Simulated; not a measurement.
## Nudged elastic band of SnNH5S

System: SnNH5S, SMILES [NH2][SnH2][SH].
Method: RKS PBE0-D4/def2-SVP.

It belongs to a series of runs on one base structure; here: band between the two ends. Figures and captions count atoms from 1; the log counts them from 0 in places.

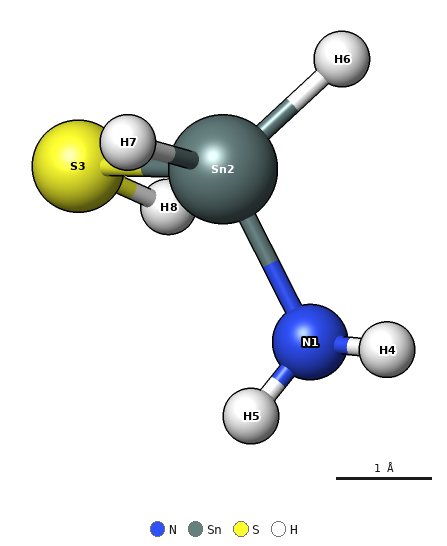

**Figure 1.** The input geometry (ball-and-stick view, seen at a tilt; atoms are numbered from 1 in the order of the input). Sticks mark near contacts.

**Summary**

| quantity | value |
| --- | --- |
| outcome | converged |
| highest image above the start | 0.020 eV |
| highest image above the end | 0.020 eV |
| hardware | 1 thread of Arm Neoverse V1, 24 GiB of memory available, shared host |
| wall time | 3 min |
| peak memory | 0.17 GiB |

**Notes**

Whether the highest image is a saddle point, and of what order, was not checked.

**The input**
```yaml
crystal:
  periodic: [false, false, false]
  atoms:
    - { symbol: "N", position_ang: [-1.129845, 0.397575, -0.776228] }
    - { symbol: Sn, position_ang: [0.543796, 0.358755, 0.38962] }
    - { symbol: S, position_ang: [1.224595, -1.961503, 0.431309] }
    - { symbol: H, position_ang: [-1.638828, 1.278586, -0.727065] }
    - { symbol: H, position_ang: [-0.944217, 0.199189, -1.757563] }
    - { symbol: H, position_ang: [0.049849, 0.923174, 1.929503] }
    - { symbol: H, position_ang: [1.91742, 1.196232, -0.214042] }
    - { symbol: H, position_ang: [-0.02277, -2.392019, 0.724465] }
basis:
  gaussian: { orbitals: def2-SVP }
hamiltonian:
  xc: pbe0
  dispersion: d4
neb:
  order_check: false
  images: 7
  f_tol: 0.05
  max_iterations: 56
  initial_path: idpp
  final_atoms:
    - { symbol: "N", position_ang: [-0.96124824, 0.38054653, -0.97746431] }
    - { symbol: Sn, position_ang: [0.51249955, 0.35939594, 0.4305699] }
    - { symbol: S, position_ang: [0.55129093, -1.90799064, 1.27269222] }
    - { symbol: H, position_ang: [-1.90020774, 0.30388448, -0.59124698] }
    - { symbol: H, position_ang: [-0.93741193, 1.1996825, -1.58221739] }
    - { symbol: H, position_ang: [0.25501477, 1.33057715, 1.82436257] }
    - { symbol: H, position_ang: [1.94903268, 0.77222547, -0.40571149] }
    - { symbol: H, position_ang: [0.53102998, -2.43833241, 0.02901448] }
```

Command:
```bash
dft run input.yaml --threads 1 --pin off --max-ram 2048MiB --backend cpu --events-out ev --progress --plain --runs-dir out
```

**What the program printed**
```
Engine: dft, aarch64-unknown-linux-gnu
Functional definition: PBE0
  parameter a = 0.25
  parameter kappa = 0.804
  parameter beta = 0.06672455060314922
  exchange = (1 - a)*pbe_x(kappa = kappa, mu = beta*pi^2/3) + a*exact_x
  correlation = pbe_c(beta = beta)
971 factors; integrals over basis functions are off by at most 3.4e-4 eV
mean field evaluation 1: about -18222.7537 eV, gradient 5.2e1 eV
mean field evaluation 2: about -18207.8298 eV, gradient 8.9e1 eV
mean field evaluation 4: about -18228.3993 eV, gradient 4.0e0 eV
mean field evaluation 8: about -18228.4724 eV, gradient 5.3e-2 eV
mean field -18228.47243007 eV, -669.8840061026 hartree, gradient 1.8e-5 eV, S^2 0.000000; 0 other end points of the search recorded, 0 dependent functions left out
the calculation of the forces begins
reference -18228.47245915 eV, -669.8840071714 hartree; 25, 25 occupied and 58, 58 virtual orbitals, 971 factors
971 factors; integrals over basis functions are off by at most 6.2e-4 eV
mean field evaluation 16: about -18222.7553 eV, gradient 5.2e1 eV
mean field -18228.47256998 eV, -669.8840112443 hartree, gradient 1.8e-5 eV, S^2 0.000000; 0 other end points of the search recorded, 0 dependent functions left out
[... from here on the field's lines of each further geometry are left out, up to the last ...]
NEB iter   1: max|band force component| = 1.303e0 eV/Å  barrier→ = 0.1360 eV  barrier← = 0.1361 eV  Δτ_max = 0.1974 Å  (225 SCF iters)
NEB iter   2: max|band force component| = 5.854e-1 eV/Å  barrier→ = 0.0827 eV  barrier← = 0.0828 eV  Δτ_max = 0.1096 Å  (194 SCF iters)
NEB iter   3: max|band force component| = 2.192e-1 eV/Å  barrier→ = 0.0336 eV  barrier← = 0.0337 eV  CI = image 4  Δτ_max = 0.0698 Å  (196 SCF iters)
NEB iter   4: max|band force component| = 8.963e-2 eV/Å  barrier→ = 0.0206 eV  barrier← = 0.0207 eV  CI = image 4  Δτ_max = 0.0125 Å  (203 SCF iters)
NEB iter   5: max|band force component| = 6.412e-2 eV/Å  barrier→ = 0.0202 eV  barrier← = 0.0203 eV  CI = image 4  Δτ_max = 0.0489 Å  (167 SCF iters)
the calculation of the forces begins
reference -18228.46924413 eV, -669.8838890214 hartree; 25, 25 occupied and 58, 58 virtual orbitals, 971 factors
971 factors; integrals over basis functions are off by at most 3.6e-4 eV
mean field evaluation 480: about -18207.7663 eV, gradient 8.9e1 eV
mean field -18228.45163867 eV, -669.8832420327 hartree, gradient 1.4e-5 eV, S^2 0.000000; 1 other end points of the search recorded, 0 dependent functions left out
the calculation of the forces begins
reference -18228.45166715 eV, -669.8832430795 hartree; 25, 25 occupied and 58, 58 virtual orbitals, 971 factors
NEB iter   6: max|band force component| = 4.642e-2 eV/Å  barrier→ = 0.0200 eV  barrier← = 0.0201 eV  CI = image 4  Δτ_max = 0.0000 Å  (373 SCF iters)
```

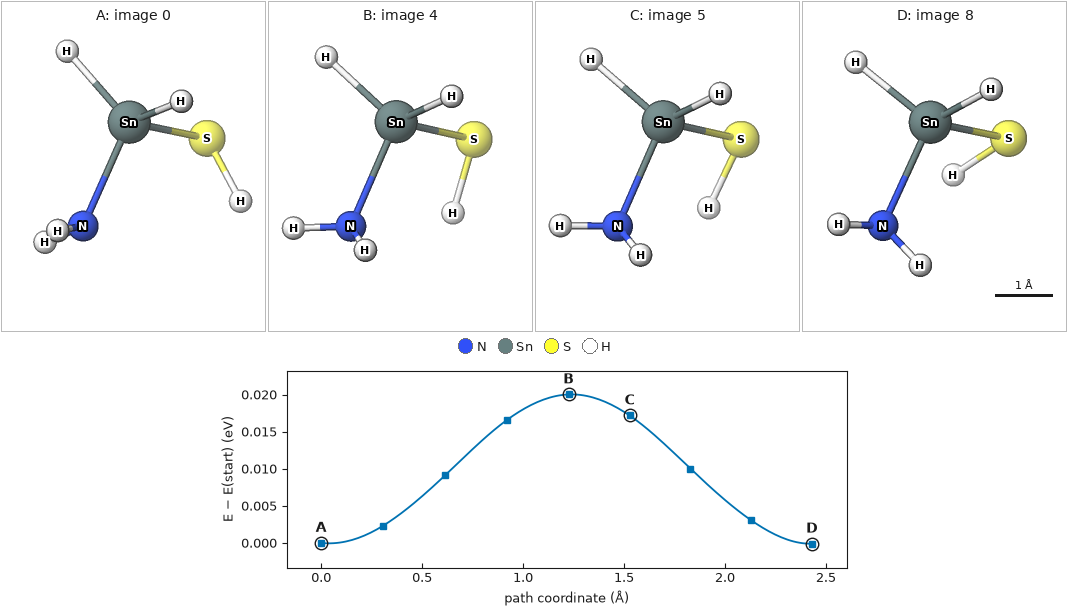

**Figure 2.** Images of the last band (counted from 0; ball-and-stick, seen at a tilt) above the energy along the path; the line is a cubic interpolation that uses the forces. The highest image is number 4, 0.020 eV above the start and 0.020 eV above the end (the climbing image); start and end have the same energy. The path is 2.43 Å long. The band converged in 6 iterations.

```
Total energy: -18228.59126322 eV, -669.8883731403 hartree
Atom 0 at    -1.055284     0.269743    -0.773122 Å, force    -0.005606    -0.003538    -0.003353 eV/Å
Atom 1 at     0.627561     0.366229     0.373998 Å, force     0.002672     0.004643     0.001744 eV/Å
Atom 2 at     0.996149    -1.945586     1.007046 Å, force    -0.000074    -0.000956    -0.001211 eV/Å
Atom 3 at    -1.841549     0.795630    -0.398498 Å, force    -0.000579     0.002370     0.002510 eV/Å
Atom 4 at    -0.914999     0.557543    -1.738829 Å, force     0.002600     0.001274    -0.002018 eV/Å
Atom 5 at     0.341652     1.315351     1.772790 Å, force    -0.000258    -0.001110     0.000094 eV/Å
Atom 6 at     1.954785     0.933925    -0.551053 Å, force     0.000056    -0.001208     0.000195 eV/Å
Atom 7 at    -0.108315    -2.292847     0.307666 Å, force     0.001189    -0.001475     0.002039 eV/Å
Dipole moment:    -0.227166     0.500167    -0.241399 e Å
this run last wrote the band of iteration 6 to [file]
```

**The last band as extended XYZ (Å, eV, eV/Å)**
```
8
Properties=species:S:1:pos:R:3:forces:R:3 image=0 energy=-18228.61126
N    -1.1298    0.3976   -0.7762    0.0125   0.0081   0.0147
Sn    0.5438    0.3588    0.3896   -0.0039  -0.0058  -0.0112
S     1.2246   -1.9615    0.4313    0.0009  -0.0060   0.0038
H    -1.6388    1.2786   -0.7271   -0.0058  -0.0018  -0.0023
H    -0.9442    0.1992   -1.7576   -0.0010   0.0010  -0.0005
H     0.0498    0.9232    1.9295   -0.0041   0.0004  -0.0051
H     1.9174    1.1962   -0.2140   -0.0003   0.0019   0.0014
H    -0.0228   -2.3920    0.7245    0.0016   0.0023  -0.0009
8
Properties=species:S:1:pos:R:3:forces:R:3 image=1 energy=-18228.60894
N    -1.1039    0.3556   -0.7738   -0.0028   0.0043   0.0018
Sn    0.5741    0.3596    0.3820    0.0058  -0.0062  -0.0060
S     1.2061   -1.9705    0.5594   -0.0027   0.0017  -0.0039
H    -1.7093    1.1584   -0.6144    0.0036   0.0074  -0.0075
H    -0.9244    0.2886   -1.7734   -0.0048  -0.0081   0.0053
H     0.0969    1.0270    1.8862   -0.0028  -0.0064   0.0008
H     1.9461    1.1464   -0.2870   -0.0009   0.0036   0.0048
H    -0.0856   -2.3651    0.6210    0.0045   0.0036   0.0047
8
Properties=species:S:1:pos:R:3:forces:R:3 image=2 energy=-18228.60216
N    -1.0849    0.3137   -0.7644    0.0242  -0.0192   0.0430
Sn    0.5996    0.3647    0.3821    0.0000  -0.0042  -0.0093
S     1.1580   -1.9704    0.7048   -0.0034  -0.0063  -0.0095
H    -1.7565    1.0402   -0.5274   -0.0077   0.0246  -0.0264
H    -0.9120    0.3506   -1.7661   -0.0174   0.0008  -0.0124
H     0.1669    1.1313    1.8526   -0.0061  -0.0063  -0.0007
H     1.9579    1.0956   -0.3702    0.0020   0.0055   0.0065
H    -0.1289   -2.3258    0.4886    0.0084   0.0051   0.0088
8
Properties=species:S:1:pos:R:3:forces:R:3 image=3 energy=-18228.59469
N    -1.0677    0.2811   -0.7647    0.0133  -0.0072   0.0232
Sn    0.6179    0.3667    0.3798   -0.0005   0.0025  -0.0076
S     1.0873   -1.9634    0.8549   -0.0034  -0.0083  -0.0062
H    -1.8021    0.9131   -0.4539   -0.0003   0.0160  -0.0182
H    -0.9064    0.4430   -1.7560   -0.0142  -0.0025  -0.0026
H     0.2484    1.2290    1.8144   -0.0053  -0.0057   0.0004
H     1.9600    1.0258   -0.4603    0.0021   0.0042   0.0034
H    -0.1374   -2.2953    0.3857    0.0083   0.0010   0.0076
8
Properties=species:S:1:pos:R:3:forces:R:3 image=4 energy=-18228.59123
N    -1.0553    0.2697   -0.7731   -0.0056  -0.0035  -0.0034
Sn    0.6276    0.3662    0.3740    0.0027   0.0046   0.0017
S     0.9961   -1.9456    1.0070   -0.0001  -0.0010  -0.0012
H    -1.8415    0.7956   -0.3985   -0.0006   0.0024   0.0025
H    -0.9150    0.5575   -1.7388    0.0026   0.0013  -0.0020
H     0.3417    1.3154    1.7728   -0.0003  -0.0011   0.0001
H     1.9548    0.9339   -0.5511    0.0001  -0.0012   0.0002
H    -0.1083   -2.2928    0.3077    0.0012  -0.0015   0.0020
8
Properties=species:S:1:pos:R:3:forces:R:3 image=5 energy=-18228.59407
N    -1.0495    0.2756   -0.7898    0.0194  -0.0092   0.0060
Sn    0.6299    0.3639    0.3634   -0.0045   0.0038   0.0020
S     0.8905   -1.9166    1.1426   -0.0067  -0.0065   0.0010
H    -1.8725    0.6901   -0.3586   -0.0077  -0.0049  -0.0101
H    -0.9319    0.6880   -1.7125   -0.0110   0.0189   0.0013
H     0.4402    1.3844    1.7286    0.0035   0.0036  -0.0010
H     1.9457    0.8293   -0.6318   -0.0015  -0.0059  -0.0034
H    -0.0525   -2.3146    0.2581    0.0084   0.0003   0.0041
8
Properties=species:S:1:pos:R:3:forces:R:3 image=6 energy=-18228.60123
N    -1.0493    0.3016   -0.8129    0.0471  -0.0258   0.0165
Sn    0.6262    0.3590    0.3467   -0.0080  -0.0013   0.0040
S     0.7797   -1.8807    1.2576   -0.0106  -0.0054   0.0021
H    -1.8978    0.5995   -0.3375   -0.0191   0.0013  -0.0147
H    -0.9609    0.8327   -1.6761   -0.0242   0.0301  -0.0045
H     0.5327    1.4326    1.6822    0.0069   0.0041  -0.0024
H     1.9370    0.7168   -0.6979   -0.0036  -0.0069  -0.0043
H     0.0324   -2.3616    0.2379    0.0116   0.0039   0.0033
8
Properties=species:S:1:pos:R:3:forces:R:3 image=7 energy=-18228.60821
N    -1.0579    0.3405   -0.8352    0.0074  -0.0006  -0.0038
Sn    0.6164    0.3505    0.3256   -0.0040  -0.0045   0.0095
S     0.6657   -1.8422    1.3513   -0.0051   0.0028  -0.0008
H    -1.9195    0.5403   -0.3318   -0.0006  -0.0082  -0.0058
H    -1.0029    0.9707   -1.6328   -0.0082   0.0119   0.0050
H     0.6134    1.4621    1.6343    0.0051   0.0026  -0.0034
H     1.9256    0.6000   -0.7513   -0.0015  -0.0071  -0.0017
H     0.1591   -2.4219    0.2399    0.0070   0.0032   0.0011
8
Properties=species:S:1:pos:R:3:forces:R:3 image=8 energy=-18228.61136
N    -1.0036    0.3748   -0.9363   -0.0086   0.0010  -0.0008
Sn    0.5665    0.3524    0.3634    0.0006   0.0005   0.0060
S     0.5139   -1.8409    1.3824   -0.0007  -0.0045  -0.0141
H    -1.9140    0.3972   -0.4810    0.0056  -0.0018  -0.0007
H    -0.9694    1.1415   -1.6058    0.0017   0.0010  -0.0005
H     0.4807    1.4433    1.6881   -0.0009  -0.0001  -0.0008
H     1.9612    0.5933   -0.6011    0.0009  -0.0017  -0.0015
H     0.3646   -2.4615    0.1903    0.0014   0.0057   0.0124
```
